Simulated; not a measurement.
# What other settings do to the phonons of Hg2C (model cell, started as cuprite)

Aim: a phonon run on Hg2C (model cell, started as cuprite) at the usual settings, then tests of other inputs against it.

Calculated with an electronic-structure code; DFT PBEsol, scalar-relativistic, plane waves, PAW.

The structure was built from a prototype and need not be the compound's stable phase.

In doubt: the program warns that the response may not be converged on this k-mesh, which bears on the force constants and all frequencies.

## (1) Set-up

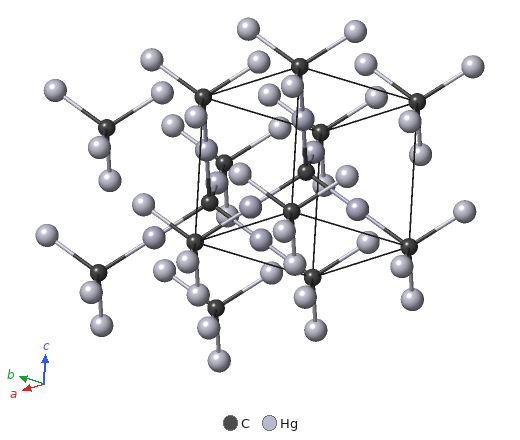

Start, viewed from a free direction; carbon dark grey, mercury light grey. 2×1×1 cells are drawn. Some periodic images of atoms are drawn too.

## (2) Zone-centre response

The cell comes from relaxations at this level that are not shown. The zone centre comes first: it holds the modes that light can see, as far as symmetry allows. The response to a homogeneous field gives the Born charges and the dielectric tensor, and its change with displacement the Raman tensors.

Contents of input.yaml:

```yaml
crystal:
  lattice:
    - [4.8823764645, 0.0, 0.0]
    - [0.0, 4.8823764645, 0.0]
    - [0.0, 0.0, 4.8823764645]
  atoms:
    - { symbol: C, position: [0.0, 0.0, 0.0] }
    - { symbol: C, position: [0.5, 0.5, 0.5] }
    - { symbol: Hg, position: [0.25, 0.25, 0.25] }
    - { symbol: Hg, position: [0.75, 0.75, 0.25] }
    - { symbol: Hg, position: [0.75, 0.25, 0.75] }
    - { symbol: Hg, position: [0.25, 0.75, 0.75] }
kpoints:
  mp_grid: { grid: [6, 6, 6] }
hamiltonian:
  xc: pbesol
scf:
  occupations: { method: fixed }
output:
  eigenvalues: true
phonons:
  method: dfpt
  dielectric: true
  rigid_motions: translations
  raman: true
```

Started as:

```bash
> dft run input.yaml --threads 8 --pin off --max-ram 14336MiB --backend cpu --events-out ev --progress --plain --runs-dir out
```

Numbers of over 12 decimals in the logs are rounded to 6 here.

The log of the run:

```text
Engine: dft, aarch64-unknown-linux-gnu
Pseudopotentials: kind: paw
Pseudopotential: C, paw, valence charge 4, recommended cutoff 420 eV (normal), C.paw
Pseudopotential: Hg, paw, valence charge 20, recommended cutoff 420 eV (normal), Hg.paw
Functional definition: PBEsol
  exchange = pbesol_x
  correlation = pbesol_c
Crystal: 6 atoms, lattice volume = 116.384 Å³
Basis set: ecut = 420 eV, 2301 PW (Γ), exchange–correlation on 72×72×72 points (8 copies of the dense FFT grid, shifted against one another)
Bands: 53, of which v1, the nominal top of the filled ones, is band 44 counted from 1 (43 counted from 0)
Symmetry: 48 space group operations
k-points: 68 of 216 (irreducible under 2 space group operations, time reversal used)
Non-local potential: C, projectors of the file, l = 0: 2, l = 1: 2, l = 2: 1
Non-local potential: Hg, projectors of the file, l = 0: 3, l = 1: 2, l = 2: 2, l = 3: 1
PAW form: soft (Blöchl's): semilocal exchange-correlation on the pseudo side does not see the compensation charge
PAW frozen core: C, regenerated for the run's functional, and the local potential with it (the file was generated under x = pbe(κ = 0.804, μ = 0.219515), c = pbe(β = 0.066725))
PAW frozen core: Hg, regenerated for the run's functional, and the local potential with it (the file was generated under x = pbe(κ = 0.804, μ = 0.219515), c = pbe(β = 0.066725))
PAW one-centre angular grid: C, 110 points (default); XC on 64 Gauss nodes
PAW one-centre angular grid: Hg, 590 points (default); XC on 64 Gauss nodes
Initial density: superposition of atomic densities (neutral atoms: chi_scale 0, normalization atom), corrected by the library's trained network
Initial wavefunctions: pseudopotential atomic-orbital guess
Functional: x = pbesol(κ = 0.804, μ = 0.123457), c = pbesol(β = 0.046)
SCF iter   1: F=—  HF=-55160.468090 eV  |F-HF|=—  |Δ(HF+E_count)|=         —  Δρ=7.69e-3  dr2=8.44e-2  ethr=1.77e-3  ⟨swp⟩=4.9  Hψ=10991  notcnv=0  defer=456
preconditioner: auto → Resta (q_TF=auto, 2.604 Å⁻¹)  ε∞=6.5  [insulator: Δε(μ)=0.311 eV  Ē_g=10.966 eV  n_scr=32 (ndim 8)  ℏωp=25.8 eV  f_vac=0.017  ε∞_Penn≈6.5]
SCF iter   2: F=—  HF=-55160.449919 eV  |F-HF|=—  |Δ(HF+E_count)|=   1.82e-2  Δρ=2.58e-3  dr2=8.13e-3  ethr=9.59e-5  ⟨swp⟩=2.0  Hψ=5034  notcnv=0  defer=469
SCF iter   3: F=—  HF=-55160.448349 eV  |F-HF|=—  |Δ(HF+E_count)|=   1.57e-3  Δρ=8.60e-4  dr2=7.30e-4  ethr=9.23e-6  ⟨swp⟩=2.0  Hψ=5222  notcnv=0  defer=468
SCF iter   4: F=—  HF=-55160.448379 eV  |F-HF|=—  |Δ(HF+E_count)|=   3.02e-5  Δρ=2.07e-4  dr2=6.26e-5  ethr=8.29e-7  ⟨swp⟩=2.2  Hψ=5893  notcnv=0  defer=288
SCF iter   5: F=—  HF=-55160.448403 eV  |F-HF|=—  |Δ(HF+E_count)|=   2.41e-5  Δρ=7.11e-5  dr2=5.53e-6  ethr=7.12e-8  ⟨swp⟩=2.1  Hψ=4964  notcnv=0  defer=172
SCF iter   6: F=—  HF=-55160.448415 eV  |F-HF|=—  |Δ(HF+E_count)|=   1.23e-5  Δρ=1.43e-5  dr2=2.26e-7  ethr=6.28e-9  ⟨swp⟩=2.0  Hψ=5341  notcnv=0  defer=165
SCF iter   7: F=—  HF=-55160.448415 eV  |F-HF|=—  |Δ(HF+E_count)|=   1.82e-7  Δρ=2.68e-6  dr2=9.33e-9  ethr=2.57e-10  ⟨swp⟩=2.0  Hψ=5330  notcnv=0  defer=165
SCF iter   8: F=—  HF=-55160.448415 eV  |F-HF|=—  |Δ(HF+E_count)|=   5.05e-9  Δρ=5.39e-7  dr2=3.30e-10  ethr=1.06e-11  ⟨swp⟩=2.1  Hψ=5019  notcnv=0  defer=165
SCF iter   9: F=-55160.448415 eV  HF=-55160.448415 eV  |F-HF|=7.28e-12  |Δ(HF+E_count)|=  7.28e-11  Δρ=1.03e-7  dr2=1.18e-11  ethr=1.00e-12  ⟨swp⟩=12.7  Hψ=19832  notcnv=0
SCF 1 converged in 9 iterations: F = -55160.448415 eV  dr2 = 1.18e-11
  greatest PAW one-centre occupation: 1.000 electrons in one spin orbital (limit 2), on the Hg atom at site 5 (counted from 0), in its partial waves of l = 0
NSCF: frozen V_eff on 52 k-points
DFPT response loops at Γ: preconditioner auto → Resta (q_TF=auto, 2.604 Å⁻¹)  ε∞=11.6 (no band partly filled); β = 1.00, the filter's whole step (`scf.mixing.beta` (0.50) is not read by the response loops at its default; to damp them type it under 1.00, their step now; it binds the ground state too); Broyden in place of MSR1
── the response to a field inside a basis, on 10×10×10 k-points: an SCF that follows is theirs, and a resumed run solves both again ──
Bands: 45, of which v1, the nominal top of the filled ones, is band 44 counted from 1 (43 counted from 0)
k-points: 35
Initial density: handed on by an earlier stage of this run
Initial wavefunctions: pseudopotential atomic-orbital guess (no wavefunctions were taken with the density)
Eigensolver: Dense (35 Hₖ)
SCF iter   1: F=—  HF=-55160.349031 eV  |F-HF|=—  |Δ(HF+E_count)|=         —  Δρ=2.49e-4  dr2=1.85e-5  ethr=1.00e-1
preconditioner: auto → Resta (q_TF=auto, 2.604 Å⁻¹)  ε∞=11.1  [insulator: Δε(μ)=0.578 eV  Ē_g=8.097 eV  n_scr=32 (ndim 8)  ℏωp=25.8 eV  f_vac=0.014  ε∞_Penn≈11.1]
SCF iter   2: F=—  HF=-55160.349037 eV  |F-HF|=—  |Δ(HF+E_count)|=   6.17e-6  Δρ=1.40e-4  dr2=7.18e-6  ethr=2.11e-8
SCF iter   3: F=—  HF=-55160.349039 eV  |F-HF|=—  |Δ(HF+E_count)|=   2.26e-6  Δρ=1.30e-5  dr2=1.49e-7  ethr=8.16e-9
SCF iter   4: F=—  HF=-55160.349039 eV  |F-HF|=—  |Δ(HF+E_count)|=   5.58e-8  Δρ=3.27e-6  dr2=1.59e-8  ethr=1.69e-10
SCF iter   5: F=—  HF=-55160.349039 eV  |F-HF|=—  |Δ(HF+E_count)|=   2.79e-9  Δρ=8.84e-7  dr2=9.22e-10  ethr=1.80e-11
SCF iter   6: F=—  HF=-55160.349039 eV  |F-HF|=—  |Δ(HF+E_count)|=  7.28e-10  Δρ=3.34e-7  dr2=1.05e-10  ethr=1.05e-12
SCF iter   7: F=-55160.349039 eV  HF=-55160.349039 eV  |F-HF|=0.00e0  |Δ(HF+E_count)|=  4.37e-11  Δρ=5.20e-8  dr2=3.67e-12  ethr=1.00e-12
SCF 1 converged in 7 iterations: F = -55160.349039 eV  dr2 = 3.67e-12
DFPT response loops at Γ: preconditioner auto → Resta (q_TF=auto, 2.604 Å⁻¹)  ε∞=10.2 (no band partly filled); β = 1.00, the filter's whole step (`scf.mixing.beta` (0.50) is not read by the response loops at its default; to damp them type it under 1.00, their step now; it binds the ground state too); Broyden in place of MSR1
DFPT response loops at Γ: mixed as the last ones told, above
WARN: field response: ε∞ stands inside a basis, on 10×10×10 points; the force constants stand on the 6×6×6 k-mesh, whose period is 9.53 times the interband length at k = (0.0000, 0.0000, 0.0000), direct gap 1.507 eV, under 14: take them and everything formed from them as unconverged, and compare with a denser kpoints.mp_grid
SCF converged after 9 iterations
Free energy (F): -55160.448415 eV
Harris-Foulkes:  -55160.448415 eV  (|F-HF|=7.28e-12)
Internal energy: -55160.448415 eV  (E = F + TS)
E sigma→0 (E₀):  -55160.448415 eV
Fermi energy:    12.049221 eV
--- Per-component energies (eV) ---
  E_band       = -1684.882174
  E_kinetic    = 2587.805216
  E_local      = -11070.480427  (includes V_loc(G=0)·N_el)
  E_nonlocal   = 351.090064
  E_hartree    = 4697.272640
  E_xc         = -971.252564
  E_vxc        = -1165.516401  (∫ρ·V_xc dr)
  E_paw        = -39388.340229  (= ΣΔE_a)
  E_vpaw       = -1782.329733  (= ΣTr[D̂ρ^β])
  E_aug_tail   = 0.003575  (compensation charges beyond the density's cutoff)
  E_ewald      = -11367.903496
  E_core_change = 1.356806  (= ΣΔE_core)
  E_smearing   = -0.000000  (= −TS)
  E_closure    = -0.000000  (closes the sum)
  Σ components = -55160.448415   (vs F -55160.448415, Δ=0.00e0)
--- Band table (eV; the first three rows and the last of 68) ---
  k-point 0: bands = [... 40 lower, 10.3332, 10.9866, 10.9866, 10.9866, 12.4939, 12.4939, 14.5429, 18.5910, ... 5 higher]
  k-point 1: bands = [... 40 lower, 10.2135, 10.5493, 11.2481, 11.2481, 12.8275, 13.7637, 14.9887, 17.8855, ... 5 higher]
  k-point 2: bands = [... 40 lower, 10.0660, 10.0660, 11.6798, 11.6798, 13.7271, 15.8865, 15.9294, 16.4730, ... 5 higher]
  k-point 67: bands = [... 40 lower, 9.0781, 9.2722, 9.2722, 9.2722, 15.1510, 15.1510, 15.1510, 18.1686, ... 5 higher]
--- Phonons (Γ-DFPT): 2 representative perturbations + reference, on 68 of 216 k-points (Σ response iterations 7) ---
  k mesh reduced under 2 symmetry operations, with k and −k counted as one. Each operation leaves every solved perturbation unchanged. A smaller set is not considered because the run solves the response to a homogeneous field
  ASR residual: 5.878e-5 → 0.000e0 eV/Å²; symmetrization residual: 1.615e-6 eV/Å²
  ASR residual per site (eV/Å²): 5.88e-5 5.88e-5 3.52e-5 3.52e-5 3.52e-5 3.52e-5
  Γ frequencies (cm⁻¹): 0.00 0.00 0.00 53.21 53.21 53.21 107.98 107.98 114.05 114.05 114.05 187.91 551.09 551.09 551.09 639.94 639.94 639.94
  ε∞ (high-frequency dielectric tensor):
       11.077705     0.000000     0.000000
        0.000000    11.077705     0.000000
        0.000000     0.000000    11.077705
  ε⁰ (static dielectric tensor: ions relaxed, cell fixed):
       12.101999     0.000000    -0.000000
        0.000000    12.101999     0.000000
       -0.000000     0.000000    12.101999
  ε⁰ − ε∞ (ionic part):
        1.024294     0.000000    -0.000000
        0.000000     1.024294     0.000000
       -0.000000     0.000000     1.024294
  softest optical mode at Γ: 53.21 cm⁻¹; the repairs (sum rule, projections) moved no ω² at Γ by more than (1.41 cm⁻¹)²
  Born effective charges Z* (e; rows j = field, columns β = displacement):
    site 0:
        -1.87642    0.00000   -0.00000
        -0.00000   -1.87642    0.00000
         0.00000    0.00000   -1.87642
    site 1:
        -1.87642    0.00000   -0.00000
        -0.00000   -1.87642   -0.00000
         0.00000    0.00000   -1.87642
    site 2:
         0.93821    1.09022    1.09022
         1.09022    0.93821    1.09022
         1.09022    1.09022    0.93821
    site 3:
         0.93821    1.09022   -1.09022
         1.09022    0.93821   -1.09022
        -1.09022   -1.09022    0.93821
    site 4:
         0.93821   -1.09022    1.09022
        -1.09022    0.93821   -1.09022
         1.09022   -1.09022    0.93821
    site 5:
         0.93821   -1.09022   -1.09022
        -1.09022    0.93821    1.09022
        -1.09022    1.09022    0.93821
  Z* charge neutrality: 2.982e-3 e pre-enforcement
  solved inside a basis spanned on kpoints, on 10×10×10 k-points transformed towards the longest dipole: ε∞ is read to err by 5.1e-2, Z* by 2.2e-2 e (field_mesh: kpoints solves on kpoints); Z* is corrected for what the basis lacks
  Raman tensors (in the event stream and the table raman_tensors.tsv): an entry may err by 7.7e-1 Å², one of the second-order susceptibility by 7.8e-18 pm/V (basis, points and sum rule); their sum over the sites missed zero by 3.553e-15 Å² ahead of its enforcement
  optical modes at Γ without the LO–TO term, one row a degenerate level:
      ω (cm⁻¹)  modes    IR ((D/Å)²/amu)  static Raman (Å⁴/amu)  depolarisation
         53.21      3             0.0000                 0.0000               —
        107.98      2             0.0000                 0.0000               —
        114.05      3             0.7740                 0.0000               —
        187.91      1             0.0000                 0.0000               —
        551.09      3             0.0000               493.4386           0.750
        639.94      3            44.3000                 0.0000               —
  optical modes at Γ + LO–TO along q̂ = [1.0000, 0.0000, 0.0000]:
      ω (cm⁻¹)  modes    IR ((D/Å)²/amu)  static Raman (Å⁴/amu)  depolarisation
         53.21      3             0.0000                 0.0000               —
        107.98      2             0.0000                 0.0000               —
        114.05      2             0.5160                 0.0000               —
        115.80      1             0.2289                 0.0000               —
        187.91      1             0.0000                 0.0000               —
        551.09      3             0.0000               493.4386           0.750
        639.94      2            29.5334                 0.0000               —
        658.77      1            14.7958                 0.0000               —
  optical modes at Γ + LO–TO along q̂ = [0.0000, 1.0000, 0.0000]:
      ω (cm⁻¹)  modes    IR ((D/Å)²/amu)  static Raman (Å⁴/amu)  depolarisation
         53.21      3             0.0000                 0.0000               —
        107.98      2             0.0000                 0.0000               —
        114.05      2             0.5160                 0.0000               —
        115.80      1             0.2289                 0.0000               —
        187.91      1             0.0000                 0.0000               —
        551.09      3             0.0000               493.4386           0.750
        639.94      2            29.5334                 0.0000               —
        658.77      1            14.7958                 0.0000               —
  optical modes at Γ + LO–TO along q̂ = [0.0000, 0.0000, 1.0000]:
      ω (cm⁻¹)  modes    IR ((D/Å)²/amu)  static Raman (Å⁴/amu)  depolarisation
         53.21      3             0.0000                 0.0000               —
        107.98      2             0.0000                 0.0000               —
        114.05      2             0.5160                 0.0000               —
        115.80      1             0.2289                 0.0000               —
        187.91      1             0.0000                 0.0000               —
        551.09      3             0.0000               493.4386           0.750
        639.94      2            29.5334                 0.0000               —
        658.77      1            14.7958                 0.0000               —
```

Elapsed: 3.2 min, on 8 threads of Arm Neoverse V2, shared host; peak memory 3.2 GiB; 24 min of CPU time.

This step gave:

```yaml
gap_on_the_k_mesh: 0.4447 eV
volume_per_atom: 19.40 Å³
sum_rule_residual_before_enforcement: 5.88e-5 eV/Å²
miss_of_the_charge_sum_rule: 0.002982 e
estimated_error_of_the_dielectric_tensor: 0.05062
estimated_error_of_the_born_charges: 0.02226 e
point_group: m-3m
highest_optical_mode_at_the_zone_centre_no_lo_to_term: 639.9 cm⁻¹
lowest_optical_zone_centre_mode: 53.21 cm⁻¹
mean_high_frequency_dielectric_constant: 11.08
largest_born_charge_third_of_the_trace: -1.876 e
mean_static_dielectric_constant: 12.10
top_of_the_zone_centre_spectrum_with_the_field: 658.8 cm⁻¹
```

Without the LO-TO term. Patterns of degenerate modes are one choice out of their space. The modes at Γ (shares of kinetic energy by element, %):

```
mode  frequency (cm⁻¹)  symmetry  C %  Hg %
   1               0.0  acoustic    3    97
   2               0.0  acoustic    3    97
   3               0.0  acoustic    3    97
   4              53.2       T2u    0   100
   5              53.2       T2u    0   100
   6              53.2       T2u    0   100
   7             108.0        Eu    0   100
   8             108.0        Eu    0   100
   9             114.0       T1u    2    98
  10             114.0       T1u    2    98
  11             114.0       T1u    2    98
  12             187.9       A2u    0   100
  13             551.1       T2g  100     0
  14             551.1       T2g  100     0
  15             551.1       T2g  100     0
  16             639.9       T1u   95     5
  17             639.9       T1u   95     5
  18             639.9       T1u   95     5
```

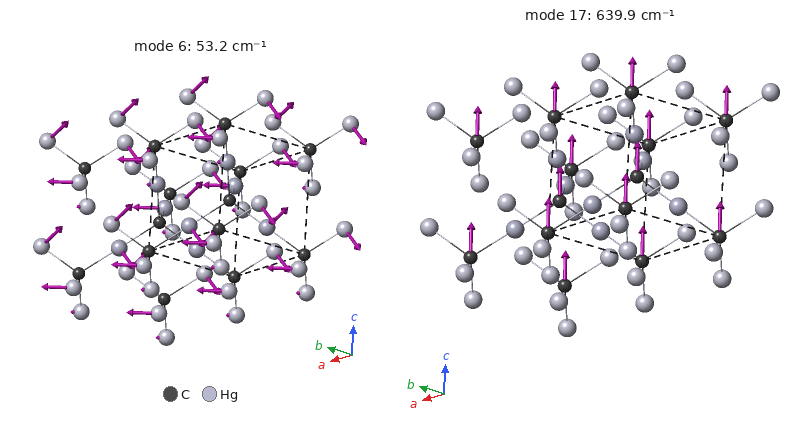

Displacement patterns of modes 6 and 17 at Γ; arrows are exaggerated. 2×1×1 cells are drawn. Some periodic images of atoms are drawn too.

Before it was imposed, the acoustic sum rule was missed by 5.9e-5 eV/Å² and the charge sum rule by 0.0030 e. Small misses are needed for a sound result but don't prove that mesh and cutoff are converged. The lowest optical mode is real, 53.2 cm⁻¹.

The log warns of the k mesh: “the force constants stand on the 6×6×6 k-mesh, whose period is 9.53 times the interband length at k = (0.0000, 0.0000, 0.0000), direct gap 1.507 eV, under 14: take them and everything formed from them as unconverged”.

(Part 1 of 3 ends here.)

[Logs are printed without paths, hosts, clocks, repeated set-up lines and the standing remarks that a program may print on its own settings, such as how far it seeks lower states.]

[Hosts, paths, dates, database ids (printed as entryN), source tags and the programs' standing remarks are cut or masked in the printed files.]
